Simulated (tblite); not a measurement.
**CHF2NOSi (SMILES F[Si]1(F)N=CO1): GFN1-xTB**

What is the energy difference between two shapes of CHF2NOSi at GFN1-xTB? 

The results are computed with tblite 0.8.0.

37 further runs of the same task are left out: 37 set aside as unsound or not needed.

## Step 1: The system as given

The species is CHF2NOSi (7 atoms), meant as a singlet with charge 0. SMILES: `F[Si]1(F)N=CO1`. Geometry: optimised at GFN1-xTB.

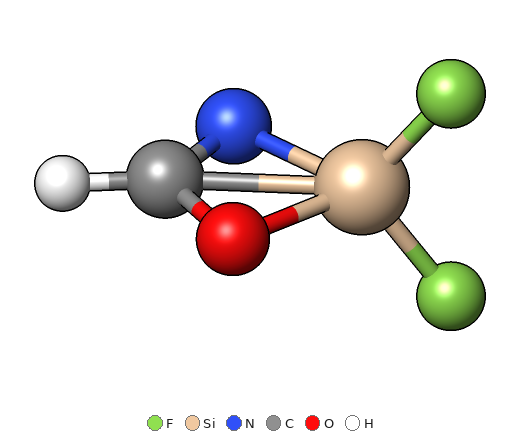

Viewed from a chosen angle; fluorine green, silicon light orange, nitrogen blue, carbon grey, oxygen red, hydrogen white.

## Step 2: Vibrational wavenumbers at GFN1-xTB

geom.xyz

```xyz
7

F      1.308990    -1.637436     0.678619
Si     0.051235    -0.708222     0.494521
F     -0.982977    -1.167466     1.589420
N     -0.510230    -0.231850    -1.164550
C     -0.121247     0.922750    -0.781428
O      0.398145     0.961728     0.505600
H     -0.143916     1.860496    -1.322181
```

xtb_job.py

```python
import json
import numpy as np
from tblite.interface import Calculator
from tblite.interface import symbols_to_numbers
from ase.data import atomic_masses

symbols = list(map(str, np.loadtxt("geom.xyz", skiprows=2, usecols=0, dtype=str, ndmin=1)))
numbers = np.array(symbols_to_numbers(symbols))
positions = np.loadtxt("geom.xyz", skiprows=2, usecols=(1, 2, 3), ndmin=2) / 0.529177210903

calc = Calculator("GFN1-xTB", numbers, positions, charge=0, uhf=0)
calc.set("verbosity", 0)
calc.set("accuracy", 0.01)
wfn = calc.singlepoint()
h = 0.005  # bohr
n = positions.size
H, D = np.zeros((n, n)), np.zeros((n, 3))
for a in range(n):
    g, d = [], []
    for sign in (1, -1):
        x = positions.ravel().copy()
        x[a] += sign * h
        calc.update(x.reshape(-1, 3))
        y = calc.singlepoint()
        g.append(y.get('gradient').ravel())
        d.append(y.get('dipole'))
    H[a], D[a] = (g[0] - g[1]) / (2 * h), (d[0] - d[1]) / (2 * h)
mass = np.repeat(atomic_masses[numbers], 3)
H = (H + H.T) / 2 / np.sqrt(np.outer(mass, mass))
# project out translations and rotations
com = positions - atomic_masses[numbers] @ positions / atomic_masses[numbers].sum()
T = [np.tile(v, len(numbers)) for v in np.eye(3)] + [np.cross(com, v).ravel() for v in np.eye(3)]
U, sv, _ = np.linalg.svd((np.array(T) * np.sqrt(mass)).T)
Q = U[:, (sv > 1e-3 * sv.max()).sum():]
w, V = np.linalg.eigh(Q.T @ H @ Q)
freq = np.sign(w) * np.sqrt(np.abs(w)) * 5140.487
inten = (((Q @ V).T / np.sqrt(mass)) @ D) ** 2
inten = inten.sum(axis=1) * 974.88
print(f"E = {wfn.get('energy'):.8f} Eh, max gradient {np.abs(wfn.get('gradient')).max():.2e} Eh/bohr")
print("mode   frequency/cm^-1   IR/(km/mol)")
for i, (v, s) in enumerate(zip(freq, inten), 1):
    print(f"{i:4d} {v:14.2f} {s:14.3f}")
zpe = freq[freq > 0].sum() / 2 / 219474.63
print(f"imaginary modes: {(freq < -10).sum()}, zero-point energy {zpe:.6f} Eh = {zpe * 627.5095:.4f} kcal/mol")
out = {k: np.asarray(wfn.get(k)).tolist() for k in ("energy", "gradient", "charges", "dipole", "orbital-energies", "orbital-occupations")}
out.update(symbols=symbols, positions=(positions * 0.529177210903).tolist(), frequencies=freq.tolist(), intensities=inten.tolist(), zpe=zpe)
json.dump(out, open("results.json", "w"))
```

Launch:

```bash
$ python xtb_job.py
```

Log:

```text
E = -22.82823205 Eh, max gradient 3.01e-05 Eh/bohr
mode   frequency/cm^-1   IR/(km/mol)
   1         121.60          2.082
   2         179.98          0.665
   3         246.33         25.401
   4         257.01         36.290
   5         437.43        125.201
   6         495.60         39.428
   7         534.08         15.527
   8         813.41         95.293
   9         863.51         60.716
  10         868.15        220.332
  11         912.02        281.563
  12        1029.16        374.369
  13        1204.88         17.928
  14        1550.86        223.492
  15        3109.99         17.806
imaginary modes: 0, zero-point energy 0.028760 Eh = 18.0469 kcal/mol
```

It took 0.79 s on 1 thread of Intel Xeon at 2.50GHz (Skylake/Cascade Lake), shared host.

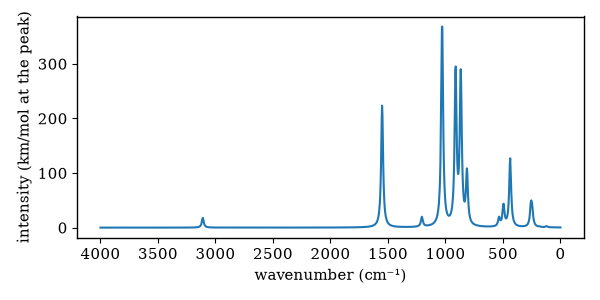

Harmonic infrared spectrum, unscaled, lines broadened by 10 cm⁻¹.

## Step 3: The distorted shape: energy and gradient at GFN1-xTB

job.py

```python
import json
import numpy as np
from ase import Atom, Atoms
from tblite.ase import TBLite
from ase.units import Debye

system = Atoms([
    Atom("F", (2.339894, -2.346300, 0.904384)),
    Atom("Si", (0.032740, -0.741370, 0.455470)),
    Atom("F", (-0.970550, -1.158700, 1.604980)),
    Atom("N", (-0.498000, -0.214840, -1.143690)),
    Atom("C", (-0.113330, 0.949680, -0.772760)),
    Atom("O", (0.385130, 0.930080, 0.479800)),
    Atom("H", (-0.150500, 1.868160, -1.328670)),
])
start = system.get_positions()

system.calc = TBLite(
    method="GFN1-xTB",
    multiplicity=1,
    accuracy=0.1,
    spin_polarization=1.0,
    verbosity=0,
)
print(f"Potential energy: {system.get_potential_energy():.6f} eV")
print(f"Dipole: {np.linalg.norm(system.get_dipole_moment()) / Debye:.4f} D")
for a, q in zip(system, system.get_charges()):
    print(f"{a.symbol}{a.index + 1} {q:+.4f}")
print("Forces (eV/angstrom):")
for a, F in zip(system, system.get_forces()):
    print(f"{a.symbol:<2} {F[0]:11.6f} {F[1]:11.6f} {F[2]:11.6f}")
json.dump(dict(energy=system.get_potential_energy(), forces=system.get_forces().tolist(), dipole=system.get_dipole_moment().tolist(), charges=system.get_charges().tolist(),
               symbols=system.get_chemical_symbols(), start=start.tolist(), final=system.positions.tolist()), open("results.json", "w"))
```

Launch:

```bash
$ python job.py
```

Log:

```text
Potential energy: -616.847487 eV
Dipole: 6.6770 D
F1 -0.4077
Si2 +0.7545
F3 -0.1534
N4 -0.3186
C5 +0.4402
O6 -0.3891
H7 +0.0741
Forces (eV/angstrom):
F    -2.013493    1.386830   -0.435363
Si    1.470004   -1.437741    1.581346
F     0.448547   -0.067369   -0.276937
N    -0.535375   -0.190513   -1.911674
C     0.079507   -0.900027    0.477259
O     0.582924    0.950487    0.610519
H    -0.032115    0.258334   -0.045150
```

Wall time 0.49 s (1 thread of Intel Xeon at 2.50GHz (Skylake/Cascade Lake), shared host).

## Step 4: Summary of results

Level: GFN1-xTB.

| quantity | value |
| --- | --- |
| first shape: total energy | -22.82823 Eh |
| first shape: dipole moment | 1.59 D |
| first shape: HOMO energy | -11.66 eV |
| first shape: LUMO energy | -7.45 eV |
| first shape: HOMO–LUMO gap | 4.22 eV |
| first shape: largest force on an atom | 0.002 eV/Å |
| first shape: lowest harmonic wavenumber | 122 cm⁻¹ |
| first shape: highest harmonic wavenumber | 3110 cm⁻¹ |
| first shape: zero-point energy | 75.5 kJ/mol |
| distorted shape: total energy | -22.66873 Eh |
| distorted shape: dipole moment | 6.68 D |
| distorted shape: largest force on an atom | 2.594 eV/Å |
| energy change with the atoms displaced | 4.340 eV |

What this shows: With the atoms displaced the energy rises by 4.34 eV (100 kcal/mol). All 15 modes (first shape) are real, so the shape is a minimum at this level. Mulliken charges (first shape) run from -0.42 on O6 to +0.72 on Si2. Mulliken charges (distorted shape) run from -0.41 on F1 to +0.75 on Si2.
